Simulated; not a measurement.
## MoH₂F₆: molecular dynamics (part 1 of 5)

System: MoH₂F₆.
Method: RKS PBE0/def2-SVP.

It belongs to a series of runs on one base structure; here: dynamics from the highest image of the converged band. Figures and captions count atoms from 1; the log counts them from 0 in places.

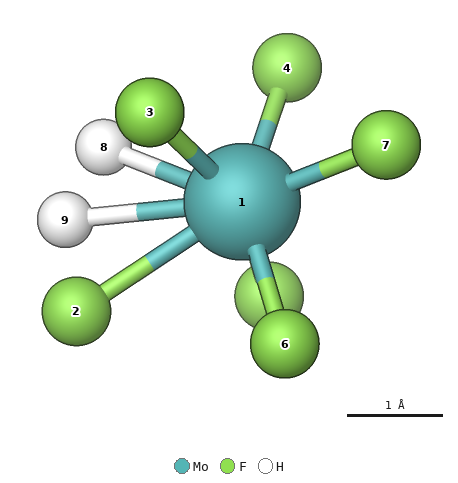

*The input geometry (ball-and-stick view, seen at a tilt; atoms are numbered from 1 in the order of the input). Sticks mark near contacts.*

**The input**
```yaml
crystal:
  periodic: [false, false, false]
  atoms:
    - { symbol: Mo, position_ang: [0.140638, 0.12745, -0.074894] }
    - { symbol: F, position_ang: [0.548505, -0.46223, 1.89194] }
    - { symbol: F, position_ang: [1.949194, 0.008869, -0.119878] }
    - { symbol: F, position_ang: [-0.015883, 1.798457, -0.837732] }
    - { symbol: F, position_ang: [-1.482954, 0.51623, 0.6437] }
    - { symbol: F, position_ang: [-0.364782, -1.618216, 0.027781] }
    - { symbol: F, position_ang: [0.108711, -0.281612, -1.850934] }
    - { symbol: H, position_ang: [0.648423, 1.4777, 1.13495] }
    - { symbol: H, position_ang: [0.689049, 0.746953, 1.729168] }
basis:
  gaussian: { orbitals: def2-SVP }
hamiltonian:
  xc: pbe0
md:
  timestep: 0.5
  n_steps: 200
  ensemble: nve
  temperature: 100.0
  initial_velocities: maxwell_boltzmann
  seed: 8829
```

Hardware: 4 threads of Arm Neoverse V2, 24 GiB of memory available, shared host.

Command:
```bash
dft run input.yaml --threads 4 --pin off --max-ram 5120MiB --backend cpu --events-out ev --progress --plain --runs-dir out
```

**What the program printed**
```
Engine: dft, aarch64-unknown-linux-gnu
Functional definition: PBE0
  parameter a = 0.25
  parameter kappa = 0.804
  parameter beta = 0.06672455060314922
  exchange = (1 - a)*pbe_x(kappa = kappa, mu = beta*pi^2/3) + a*exact_x
  correlation = pbe_c(beta = beta)
1318 factors; integrals over basis functions are off by at most 3.3e-4 eV
mean field evaluation 1: about -18150.0173 eV, gradient 8.6e1 eV
mean field evaluation 2: about -18002.1538 eV, gradient 2.9e2 eV
mean field evaluation 4: about -18163.2065 eV, gradient 1.9e1 eV
mean field evaluation 8: about -18163.7867 eV, gradient 1.8e-1 eV
mean field evaluation 16: about -18163.9059 eV, gradient 3.4e-4 eV
mean field -18163.90586497 eV, -667.5112286000 hartree, gradient 4.1e-5 eV, S^2 0.000000; 0 other end points of the search recorded, 0 dependent functions left out
the calculation of the forces begins
reference -18163.90592525 eV, -667.5112308154 hartree; 35, 35 occupied and 90, 90 virtual orbitals, 1318 factors
md step     0: t =     0.00 fs  T =   100.0 K  F+E_penalty+E_count = -18163.90586497 eV  E_kin = 0.090482 eV  conserved = -18163.81538297 eV  (33 SCF iters)
these checks for a lower state are left out or cut short: starts, cluster_reference, orbital_swaps, neighbouring_geometries, increment
1318 factors; integrals over basis functions are off by at most 3.3e-4 eV
mean field -18163.90550906 eV, -667.5112155207 hartree, gradient 1.5e-5 eV, S^2 0.000000; 0 other end points of the search recorded, 0 dependent functions left out
the calculation of the forces begins
reference -18163.90556933 eV, -667.5112177355 hartree; 35, 35 occupied and 90, 90 virtual orbitals, 1318 factors
md step     1: t =     0.50 fs  T =    99.6 K  F+E_penalty+E_count = -18163.90550906 eV  E_kin = 0.090127 eV  conserved = -18163.81538184 eV  (38 SCF iters)
[... from here on the SCF iterations and repeated set-up lines of each step are left out, up to the last step ...]
md step     2: t =     1.00 fs  T =    98.5 K  F+E_penalty+E_count = -18163.90449441 eV  E_kin = 0.089117 eV  conserved = -18163.81537753 eV  (39 SCF iters)
md step     3: t =     1.50 fs  T =    96.7 K  F+E_penalty+E_count = -18163.90289114 eV  E_kin = 0.087521 eV  conserved = -18163.81537046 eV  (38 SCF iters)
md step     4: t =     2.00 fs  T =    94.4 K  F+E_penalty+E_count = -18163.90081265 eV  E_kin = 0.085451 eV  conserved = -18163.81536153 eV  (38 SCF iters)
md step     5: t =     2.50 fs  T =    91.8 K  F+E_penalty+E_count = -18163.89840062 eV  E_kin = 0.083048 eV  conserved = -18163.81535214 eV  (38 SCF iters)
md step     6: t =     3.00 fs  T =    88.9 K  F+E_penalty+E_count = -18163.89580292 eV  E_kin = 0.080460 eV  conserved = -18163.81534337 eV  (30 SCF iters)
md step     7: t =     3.50 fs  T =    86.0 K  F+E_penalty+E_count = -18163.89315143 eV  E_kin = 0.077814 eV  conserved = -18163.81533744 eV  (30 SCF iters)
md step     8: t =     4.00 fs  T =    83.1 K  F+E_penalty+E_count = -18163.89053866 eV  E_kin = 0.075204 eV  conserved = -18163.81533470 eV  (29 SCF iters)
md step     9: t =     4.50 fs  T =    80.3 K  F+E_penalty+E_count = -18163.88800731 eV  E_kin = 0.072672 eV  conserved = -18163.81533517 eV  (30 SCF iters)
md step    10: t =     5.00 fs  T =    77.6 K  F+E_penalty+E_count = -18163.88554984 eV  E_kin = 0.070212 eV  conserved = -18163.81533807 eV  (29 SCF iters)
md step    11: t =     5.50 fs  T =    74.9 K  F+E_penalty+E_count = -18163.88312067 eV  E_kin = 0.067778 eV  conserved = -18163.81534223 eV  (29 SCF iters)
md step    12: t =     6.00 fs  T =    72.2 K  F+E_penalty+E_count = -18163.88065648 eV  E_kin = 0.065311 eV  conserved = -18163.81534581 eV  (29 SCF iters)
md step    13: t =     6.50 fs  T =    69.4 K  F+E_penalty+E_count = -18163.87810106 eV  E_kin = 0.062753 eV  conserved = -18163.81534761 eV  (30 SCF iters)
md step    14: t =     7.00 fs  T =    66.4 K  F+E_penalty+E_count = -18163.87542573 eV  E_kin = 0.060079 eV  conserved = -18163.81534690 eV  (29 SCF iters)
md step    15: t =     7.50 fs  T =    63.3 K  F+E_penalty+E_count = -18163.87264246 eV  E_kin = 0.057299 eV  conserved = -18163.81534330 eV  (29 SCF iters)
md step    16: t =     8.00 fs  T =    60.2 K  F+E_penalty+E_count = -18163.86980776 eV  E_kin = 0.054470 eV  conserved = -18163.81533736 eV  (29 SCF iters)
md step    17: t =     8.50 fs  T =    57.1 K  F+E_penalty+E_count = -18163.86701574 eV  E_kin = 0.051686 eV  conserved = -18163.81532974 eV  (29 SCF iters)
md step    18: t =     9.00 fs  T =    54.2 K  F+E_penalty+E_count = -18163.86438514 eV  E_kin = 0.049063 eV  conserved = -18163.81532187 eV  (29 SCF iters)
md step    19: t =     9.50 fs  T =    51.6 K  F+E_penalty+E_count = -18163.86204020 eV  E_kin = 0.046725 eV  conserved = -18163.81531487 eV  (29 SCF iters)
md step    20: t =    10.00 fs  T =    49.5 K  F+E_penalty+E_count = -18163.86009170 eV  E_kin = 0.044782 eV  conserved = -18163.81530983 eV  (34 SCF iters)
md step    21: t =    10.50 fs  T =    47.9 K  F+E_penalty+E_count = -18163.85861923 eV  E_kin = 0.043312 eV  conserved = -18163.81530761 eV  (29 SCF iters)
md step    22: t =    11.00 fs  T =    46.8 K  F+E_penalty+E_count = -18163.85765760 eV  E_kin = 0.042349 eV  conserved = -18163.81530861 eV  (29 SCF iters)
md step    23: t =    11.50 fs  T =    46.3 K  F+E_penalty+E_count = -18163.85718974 eV  E_kin = 0.041877 eV  conserved = -18163.81531303 eV  (30 SCF iters)
md step    24: t =    12.00 fs  T =    46.2 K  F+E_penalty+E_count = -18163.85714612 eV  E_kin = 0.041826 eV  conserved = -18163.81532031 eV  (29 SCF iters)
md step    25: t =    12.50 fs  T =    46.5 K  F+E_penalty+E_count = -18163.85741341 eV  E_kin = 0.042084 eV  conserved = -18163.81532943 eV  (29 SCF iters)
md step    26: t =    13.00 fs  T =    47.0 K  F+E_penalty+E_count = -18163.85785108 eV  E_kin = 0.042512 eV  conserved = -18163.81533890 eV  (29 SCF iters)
md step    27: t =    13.50 fs  T =    47.5 K  F+E_penalty+E_count = -18163.85831565 eV  E_kin = 0.042969 eV  conserved = -18163.81534692 eV  (30 SCF iters)
md step    28: t =    14.00 fs  T =    47.9 K  F+E_penalty+E_count = -18163.85868954 eV  E_kin = 0.043338 eV  conserved = -18163.81535157 eV  (30 SCF iters)
md step    29: t =    14.50 fs  T =    48.1 K  F+E_penalty+E_count = -18163.85890999 eV  E_kin = 0.043558 eV  conserved = -18163.81535154 eV  (30 SCF iters)
md step    30: t =    15.00 fs  T =    48.2 K  F+E_penalty+E_count = -18163.85898988 eV  E_kin = 0.043644 eV  conserved = -18163.81534620 eV  (30 SCF iters)
md step    31: t =    15.50 fs  T =    48.3 K  F+E_penalty+E_count = -18163.85902380 eV  E_kin = 0.043687 eV  conserved = -18163.81533656 eV  (30 SCF iters)
md step    32: t =    16.00 fs  T =    48.5 K  F+E_penalty+E_count = -18163.85917170 eV  E_kin = 0.043847 eV  conserved = -18163.81532501 eV  (31 SCF iters)
md step    33: t =    16.50 fs  T =    49.0 K  F+E_penalty+E_count = -18163.85962038 eV  E_kin = 0.044305 eV  conserved = -18163.81531491 eV  (29 SCF iters)
md step    34: t =    17.00 fs  T =    50.0 K  F+E_penalty+E_count = -18163.86053074 eV  E_kin = 0.045221 eV  conserved = -18163.81530956 eV  (29 SCF iters)
md step    35: t =    17.50 fs  T =    51.6 K  F+E_penalty+E_count = -18163.86198674 eV  E_kin = 0.046676 eV  conserved = -18163.81531107 eV  (29 SCF iters)
md step    36: t =    18.00 fs  T =    53.8 K  F+E_penalty+E_count = -18163.86396462 eV  E_kin = 0.048646 eV  conserved = -18163.81531898 eV  (29 SCF iters)
md step    37: t =    18.50 fs  T =    56.4 K  F+E_penalty+E_count = -18163.86633776 eV  E_kin = 0.051007 eV  conserved = -18163.81533109 eV  (29 SCF iters)
md step    38: t =    19.00 fs  T =    59.2 K  F+E_penalty+E_count = -18163.86891528 eV  E_kin = 0.053572 eV  conserved = -18163.81534341 eV  (29 SCF iters)
md step    39: t =    19.50 fs  T =    62.1 K  F+E_penalty+E_count = -18163.87150472 eV  E_kin = 0.056153 eV  conserved = -18163.81535203 eV  (29 SCF iters)
md step    40: t =    20.00 fs  T =    64.8 K  F+E_penalty+E_count = -18163.87397508 eV  E_kin = 0.058622 eV  conserved = -18163.81535329 eV  (29 SCF iters)
md step    41: t =    20.50 fs  T =    67.4 K  F+E_penalty+E_count = -18163.87630504 eV  E_kin = 0.060958 eV  conserved = -18163.81534687 eV  (30 SCF iters)
md step    42: t =    21.00 fs  T =    69.9 K  F+E_penalty+E_count = -18163.87859595 eV  E_kin = 0.063262 eV  conserved = -18163.81533354 eV  (30 SCF iters)
md step    43: t =    21.50 fs  T =    72.7 K  F+E_penalty+E_count = -18163.88105589 eV  E_kin = 0.065740 eV  conserved = -18163.81531630 eV  (29 SCF iters)
md step    44: t =    22.00 fs  T =    75.9 K  F+E_penalty+E_count = -18163.88395475 eV  E_kin = 0.068656 eV  conserved = -18163.81529888 eV  (34 SCF iters)
md step    45: t =    22.50 fs  T =    79.9 K  F+E_penalty+E_count = -18163.88756477 eV  E_kin = 0.072279 eV  conserved = -18163.81528554 eV  (37 SCF iters)
md step    46: t =    23.00 fs  T =    84.9 K  F+E_penalty+E_count = -18163.89209634 eV  E_kin = 0.076817 eV  conserved = -18163.81527968 eV  (37 SCF iters)
md step    47: t =    23.50 fs  T =    91.0 K  F+E_penalty+E_count = -18163.89764418 eV  E_kin = 0.082361 eV  conserved = -18163.81528359 eV  (37 SCF iters)
md step    48: t =    24.00 fs  T =    98.2 K  F+E_penalty+E_count = -18163.90415525 eV  E_kin = 0.088858 eV  conserved = -18163.81529725 eV  (37 SCF iters)
md step    49: t =    24.50 fs  T =   106.2 K  F+E_penalty+E_count = -18163.91143387 eV  E_kin = 0.096116 eV  conserved = -18163.81531756 eV  (37 SCF iters)
md step    50: t =    25.00 fs  T =   114.8 K  F+E_penalty+E_count = -18163.91919569 eV  E_kin = 0.103858 eV  conserved = -18163.81533792 eV  (37 SCF iters)
md step    51: t =    25.50 fs  T =   123.6 K  F+E_penalty+E_count = -18163.92717379 eV  E_kin = 0.111825 eV  conserved = -18163.81534924 eV  (37 SCF iters)
md step    52: t =    26.00 fs  T =   132.5 K  F+E_penalty+E_count = -18163.93525824 eV  E_kin = 0.119915 eV  conserved = -18163.81534304 eV  (38 SCF iters)
md step    53: t =    26.50 fs  T =   141.8 K  F+E_penalty+E_count = -18163.94361891 eV  E_kin = 0.128302 eV  conserved = -18163.81531646 eV  (37 SCF iters)
md step    54: t =    27.00 fs  T =   151.9 K  F+E_penalty+E_count = -18163.95273633 eV  E_kin = 0.137460 eV  conserved = -18163.81527682 eV  (37 SCF iters)
md step    55: t =    27.50 fs  T =   163.6 K  F+E_penalty+E_count = -18163.96327715 eV  E_kin = 0.148036 eV  conserved = -18163.81524069 eV  (37 SCF iters)
md step    56: t =    28.00 fs  T =   177.5 K  F+E_penalty+E_count = -18163.97582876 eV  E_kin = 0.160602 eV  conserved = -18163.81522692 eV  (35 SCF iters)
md step    57: t =    28.50 fs  T =   193.8 K  F+E_penalty+E_count = -18163.99061217 eV  E_kin = 0.175367 eV  conserved = -18163.81524517 eV  (36 SCF iters)
md step    58: t =    29.00 fs  T =   212.3 K  F+E_penalty+E_count = -18164.00734992 eV  E_kin = 0.192063 eV  conserved = -18163.81528664 eV  (37 SCF iters)
md step    59: t =    29.50 fs  T =   232.2 K  F+E_penalty+E_count = -18164.02540194 eV  E_kin = 0.210073 eV  conserved = -18163.81532933 eV  (37 SCF iters)
md step    60: t =    30.00 fs  T =   252.8 K  F+E_penalty+E_count = -18164.04410463 eV  E_kin = 0.228753 eV  conserved = -18163.81535126 eV  (37 SCF iters)
md step    61: t =    30.50 fs  T =   273.8 K  F+E_penalty+E_count = -18164.06311747 eV  E_kin = 0.247777 eV  conserved = -18163.81534084 eV  (37 SCF iters)
md step    62: t =    31.00 fs  T =   295.4 K  F+E_penalty+E_count = -18164.08259337 eV  E_kin = 0.267289 eV  conserved = -18163.81530482 eV  (37 SCF iters)
md step    63: t =    31.50 fs  T =   318.1 K  F+E_penalty+E_count = -18164.10308730 eV  E_kin = 0.287825 eV  conserved = -18163.81526185 eV  (35 SCF iters)
md step    64: t =    32.00 fs  T =   342.6 K  F+E_penalty+E_count = -18164.12527052 eV  E_kin = 0.310036 eV  conserved = -18163.81523489 eV  (36 SCF iters)
md step    65: t =    32.50 fs  T =   369.5 K  F+E_penalty+E_count = -18164.14957968 eV  E_kin = 0.334339 eV  conserved = -18163.81524055 eV  (36 SCF iters)
md step    66: t =    33.00 fs  T =   398.6 K  F+E_penalty+E_count = -18164.17595526 eV  E_kin = 0.360672 eV  conserved = -18163.81528325 eV  (36 SCF iters)
md step    67: t =    33.50 fs  T =   429.3 K  F+E_penalty+E_count = -18164.20378584 eV  E_kin = 0.388437 eV  conserved = -18163.81534925 eV  (36 SCF iters)
md step    68: t =    34.00 fs  T =   460.6 K  F+E_penalty+E_count = -18164.23212908 eV  E_kin = 0.416719 eV  conserved = -18163.81540968 eV  (36 SCF iters)
md step    69: t =    34.50 fs  T =   491.5 K  F+E_penalty+E_count = -18164.26016196 eV  E_kin = 0.444730 eV  conserved = -18163.81543152 eV  (36 SCF iters)
md step    70: t =    35.00 fs  T =   521.9 K  F+E_penalty+E_count = -18164.28766665 eV  E_kin = 0.472266 eV  conserved = -18163.81540024 eV  (36 SCF iters)
md step    71: t =    35.50 fs  T =   552.5 K  F+E_penalty+E_count = -18164.31522417 eV  E_kin = 0.499888 eV  conserved = -18163.81533634 eV  (36 SCF iters)
md step    72: t =    36.00 fs  T =   584.2 K  F+E_penalty+E_count = -18164.34387153 eV  E_kin = 0.528581 eV  conserved = -18163.81529040 eV  (36 SCF iters)
md step    73: t =    36.50 fs  T =   617.8 K  F+E_penalty+E_count = -18164.37433366 eV  E_kin = 0.559026 eV  conserved = -18163.81530758 eV  (36 SCF iters)
md step    74: t =    37.00 fs  T =   653.1 K  F+E_penalty+E_count = -18164.40636581 eV  E_kin = 0.590979 eV  conserved = -18163.81538674 eV  (37 SCF iters)
md step    75: t =    37.50 fs  T =   688.9 K  F+E_penalty+E_count = -18164.43876951 eV  E_kin = 0.623288 eV  conserved = -18163.81548198 eV  (37 SCF iters)
md step    76: t =    38.00 fs  T =   723.4 K  F+E_penalty+E_count = -18164.47009070 eV  E_kin = 0.654553 eV  conserved = -18163.81553799 eV  (35 SCF iters)
md step    77: t =    38.50 fs  T =   755.9 K  F+E_penalty+E_count = -18164.49945820 eV  E_kin = 0.683927 eV  conserved = -18163.81553129 eV  (36 SCF iters)
md step    78: t =    39.00 fs  T =   786.3 K  F+E_penalty+E_count = -18164.52696072 eV  E_kin = 0.711481 eV  conserved = -18163.81547930 eV  (36 SCF iters)
md step    79: t =    39.50 fs  T =   815.6 K  F+E_penalty+E_count = -18164.55339577 eV  E_kin = 0.737972 eV  conserved = -18163.81542354 eV  (36 SCF iters)
md step    80: t =    40.00 fs  T =   844.6 K  F+E_penalty+E_count = -18164.57963860 eV  E_kin = 0.764235 eV  conserved = -18163.81540347 eV  (35 SCF iters)
md step    81: t =    40.50 fs  T =   873.8 K  F+E_penalty+E_count = -18164.60602580 eV  E_kin = 0.790588 eV  conserved = -18163.81543782 eV  (35 SCF iters)
md step    82: t =    41.00 fs  T =   902.4 K  F+E_penalty+E_count = -18164.63205471 eV  E_kin = 0.816537 eV  conserved = -18163.81551742 eV  (35 SCF iters)
md step    83: t =    41.50 fs  T =   929.4 K  F+E_penalty+E_count = -18164.65652956 eV  E_kin = 0.840923 eV  conserved = -18163.81560666 eV  (35 SCF iters)
md step    84: t =    42.00 fs  T =   953.2 K  F+E_penalty+E_count = -18164.67811183 eV  E_kin = 0.862451 eV  conserved = -18163.81566116 eV  (34 SCF iters)
md step    85: t =    42.50 fs  T =   973.0 K  F+E_penalty+E_count = -18164.69601788 eV  E_kin = 0.880368 eV  conserved = -18163.81564954 eV  (34 SCF iters)
md step    86: t =    43.00 fs  T =   989.0 K  F+E_penalty+E_count = -18164.71047003 eV  E_kin = 0.894887 eV  conserved = -18163.81558311 eV  (34 SCF iters)
md step    87: t =    43.50 fs  T =  1002.4 K  F+E_penalty+E_count = -18164.72250876 eV  E_kin = 0.906992 eV  conserved = -18163.81551627 eV  (35 SCF iters)
md step    88: t =    44.00 fs  T =  1014.2 K  F+E_penalty+E_count = -18164.73317506 eV  E_kin = 0.917667 eV  conserved = -18163.81550801 eV  (35 SCF iters)
md step    89: t =    44.50 fs  T =  1024.6 K  F+E_penalty+E_count = -18164.74262911 eV  E_kin = 0.927057 eV  conserved = -18163.81557214 eV  (35 SCF iters)
md step    90: t =    45.00 fs  T =  1032.6 K  F+E_penalty+E_count = -18164.74993896 eV  E_kin = 0.934273 eV  conserved = -18163.81566550 eV  (36 SCF iters)
md step    91: t =    45.50 fs  T =  1036.7 K  F+E_penalty+E_count = -18164.75373116 eV  E_kin = 0.938008 eV  conserved = -18163.81572340 eV  (35 SCF iters)
md step    92: t =    46.00 fs  T =  1036.1 K  F+E_penalty+E_count = -18164.75316265 eV  E_kin = 0.937452 eV  conserved = -18163.81571052 eV  (35 SCF iters)
md step    93: t =    46.50 fs  T =  1031.0 K  F+E_penalty+E_count = -18164.74847086 eV  E_kin = 0.932832 eV  conserved = -18163.81563837 eV  (35 SCF iters)
md step    94: t =    47.00 fs  T =  1022.6 K  F+E_penalty+E_count = -18164.74081187 eV  E_kin = 0.925263 eV  conserved = -18163.81554897 eV  (36 SCF iters)
md step    95: t =    47.50 fs  T =  1012.5 K  F+E_penalty+E_count = -18164.73161801 eV  E_kin = 0.916132 eV  conserved = -18163.81548608 eV  (35 SCF iters)
md step    96: t =    48.00 fs  T =  1001.8 K  F+E_penalty+E_count = -18164.72191168 eV  E_kin = 0.906438 eV  conserved = -18163.81547364 eV  (35 SCF iters)
md step    97: t =    48.50 fs  T =   990.7 K  F+E_penalty+E_count = -18164.71192225 eV  E_kin = 0.896415 eV  conserved = -18163.81550680 eV  (36 SCF iters)
md step    98: t =    49.00 fs  T =   978.8 K  F+E_penalty+E_count = -18164.70116178 eV  E_kin = 0.885608 eV  conserved = -18163.81555365 eV  (35 SCF iters)
md step    99: t =    49.50 fs  T =   965.2 K  F+E_penalty+E_count = -18164.68892628 eV  E_kin = 0.873357 eV  conserved = -18163.81556955 eV  (36 SCF iters)
md step   100: t =    50.00 fs  T =   949.9 K  F+E_penalty+E_count = -18164.67499452 eV  E_kin = 0.859474 eV  conserved = -18163.81552090 eV  (37 SCF iters)
md step   101: t =    50.50 fs  T =   933.6 K  F+E_penalty+E_count = -18164.66013258 eV  E_kin = 0.844720 eV  conserved = -18163.81541250 eV  (36 SCF iters)
md step   102: t =    51.00 fs  T =   918.1 K  F+E_penalty+E_count = -18164.64600122 eV  E_kin = 0.830706 eV  conserved = -18163.81529553 eV  (37 SCF iters)
md step   103: t =    51.50 fs  T =   905.3 K  F+E_penalty+E_count = -18164.63438584 eV  E_kin = 0.819152 eV  conserved = -18163.81523347 eV  (32 SCF iters)
md step   104: t =    52.00 fs  T =   896.3 K  F+E_penalty+E_count = -18164.62624320 eV  E_kin = 0.810991 eV  conserved = -18163.81525257 eV  (37 SCF iters)
md step   105: t =    52.50 fs  T =   890.8 K  F+E_penalty+E_count = -18164.62131510 eV  E_kin = 0.805997 eV  conserved = -18163.81531860 eV  (36 SCF iters)
md step   106: t =    53.00 fs  T =   887.8 K  F+E_penalty+E_count = -18164.61863443 eV  E_kin = 0.803266 eV  conserved = -18163.81536833 eV  (37 SCF iters)
md step   107: t =    53.50 fs  T =   886.5 K  F+E_penalty+E_count = -18164.61747159 eV  E_kin = 0.802112 eV  conserved = -18163.81535993 eV  (28 SCF iters)
md step   108: t =    54.00 fs  T =   887.1 K  F+E_penalty+E_count = -18164.61796904 eV  E_kin = 0.802670 eV  conserved = -18163.81529910 eV  (29 SCF iters)
md step   109: t =    54.50 fs  T =   890.6 K  F+E_penalty+E_count = -18164.62107318 eV  E_kin = 0.805848 eV  conserved = -18163.81522493 eV  (28 SCF iters)
md step   110: t =    55.00 fs  T =   898.2 K  F+E_penalty+E_count = -18164.62793661 eV  E_kin = 0.812754 eV  conserved = -18163.81518295 eV  (37 SCF iters)
md step   111: t =    55.50 fs  T =   910.7 K  F+E_penalty+E_count = -18164.63921123 eV  E_kin = 0.824012 eV  conserved = -18163.81519923 eV  (37 SCF iters)
```

Time and hardware: the PBE0/def2-SVP dynamics run behind this (9 atoms in its input) took 8.3 min of wall time on 4 threads of Arm Neoverse V2. The machine was shared, and the program was a development build.
